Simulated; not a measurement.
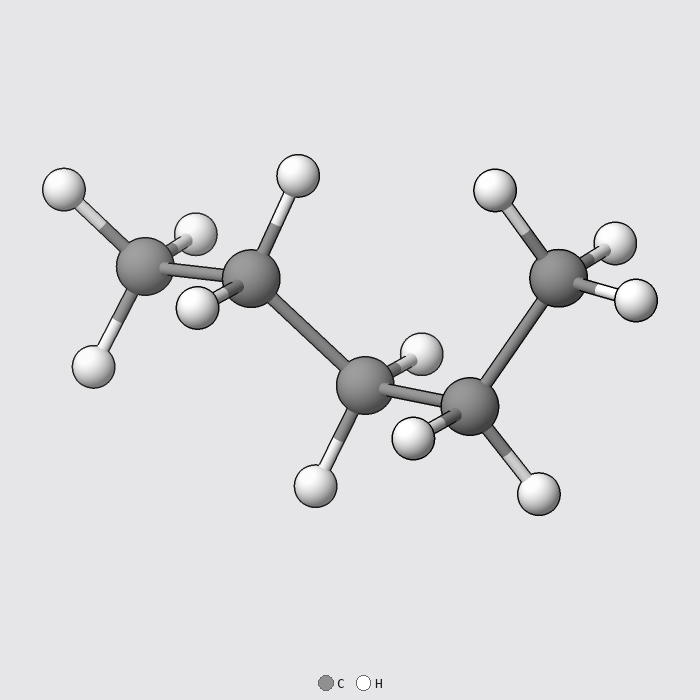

Starting geometry of the run.

Input file:

```yaml
crystal:
  periodic: [false, false, false]
  atoms:
    - {symbol: C, position_ang: [-0.346907, 0.370198, 2.363295]}
    - {symbol: C, position_ang: [0.309990, 0.295783, 0.995782]}
    - {symbol: C, position_ang: [-0.427895, -0.629133, 0.039861]}
    - {symbol: C, position_ang: [0.234257, -0.789080, -1.322543]}
    - {symbol: C, position_ang: [0.269392, 0.486754, -2.148759]}
    - {symbol: H, position_ang: [0.198222, 1.035229, 3.037151]}
    - {symbol: H, position_ang: [-0.391150, -0.616525, 2.833194]}
    - {symbol: H, position_ang: [-1.372438, 0.742842, 2.287025]}
    - {symbol: H, position_ang: [0.370771, 1.302021, 0.568831]}
    - {symbol: H, position_ang: [1.344722, -0.051970, 1.102174]}
    - {symbol: H, position_ang: [-0.521669, -1.615473, 0.509496]}
    - {symbol: H, position_ang: [-1.453322, -0.261818, -0.097104]}
    - {symbol: H, position_ang: [-0.297269, -1.564340, -1.884340]}
    - {symbol: H, position_ang: [1.255480, -1.163555, -1.183422]}
    - {symbol: H, position_ang: [0.868354, 1.265160, -1.670741]}
    - {symbol: H, position_ang: [-0.738636, 0.887340, -2.292569]}
    - {symbol: H, position_ang: [0.698086, 0.306560, -3.137330]}
basis:
  gaussian: {orbitals: def2-SVP}
magnetization: {spin_polarized: true, initial_magnetization: 0}
hamiltonian: {xc: {name: PBE}, dispersion: d3bj}
md: {timestep: 1 fs, n_steps: 50, ensemble: nvt_langevin, temperature: 1500, initial_velocities: maxwell_boltzmann, friction: 0.01, seed: 894}
```

It was started with:

```sh
dft run in.yaml --threads 2 --pin off --events-out ev --progress --plain --max-ram 32768MiB --backend cpu
```

Result (its end):

```
mean field -5367.64059534 eV, -197.2571535613 hartree, gradient 2.5e-5 eV, S^2 0.000000; 1 other end points of the search recorded, 0 dependent functions left out
the calculation of the forces begins
reference -5367.64063116 eV, -197.2571548776 hartree; 21, 21 occupied and 109, 109 virtual orbitals, 1486 factors
md step    50: t =    50.00 fs  T =  1141.5 K  F+E_penalty+E_count = -5367.95347149 eV  E_kin = 2.508248 eV  (33 SCF iters, 3 dispersion substeps)
Total energy: -5367.95350731 eV, -197.2686528641 hartree
Atom 0 at    -0.324799     0.054567     2.486232 Å, force     0.144767     0.179497     1.466739 eV/Å
Atom 1 at     0.256836     0.421240     1.120449 Å, force    -1.649916     0.994385     0.615024 eV/Å
Atom 2 at    -0.154362    -0.758073     0.221525 Å, force    -2.306096     0.622218     0.335768 eV/Å
Atom 3 at     0.455265    -0.941889    -1.093082 Å, force     1.989728    -0.208664    -4.278665 eV/Å
Atom 4 at     0.075202     0.056304    -2.465474 Å, force    -0.436714    -3.443723     0.054831 eV/Å
Atom 5 at     0.218908     0.700691     3.239358 Å, force    -0.986230    -0.293525    -0.002523 eV/Å
Atom 6 at    -0.087349    -0.983296     2.756570 Å, force     0.433133    -0.430894     0.145735 eV/Å
Atom 7 at    -1.470786     0.031436     2.595581 Å, force     1.188262     0.694470    -0.301763 eV/Å
Atom 8 at    -0.322353     1.428223     0.978492 Å, force     1.205513    -1.183109    -0.850836 eV/Å
Atom 9 at     1.370527     0.631024     1.228959 Å, force    -0.827019    -0.319936    -0.402580 eV/Å
Atom 10 at     0.175090    -1.683808     0.790671 Å, force    -0.814776     0.452959    -0.179419 eV/Å
Atom 11 at    -1.363181    -0.690033     0.051173 Å, force     2.319732    -0.506124     0.796365 eV/Å
Atom 12 at     0.209982    -2.059390    -1.489768 Å, force     0.619238     2.222762     0.711406 eV/Å
Atom 13 at     1.609676    -0.877243    -0.971400 Å, force    -1.258186    -0.228403    -0.221655 eV/Å
Atom 14 at     0.949272     0.040055    -3.244005 Å, force    -1.198776    -0.037893     1.290445 eV/Å
Atom 15 at    -0.309290     1.101340    -2.371160 Å, force     0.186696    -0.401880     0.503493 eV/Å
Atom 16 at    -0.783441    -0.661863    -2.900927 Å, force     1.390646     1.887860     0.317633 eV/Å
Dipole moment:     0.017500    -0.016329     0.035337 e Å
```

The run converged.

Run time: the run behind this (17 atoms in its input) took 2.5 min of wall time on 2 threads of AMD EPYC 7R13. The host was shared, so the time is rough. The program was a development build.
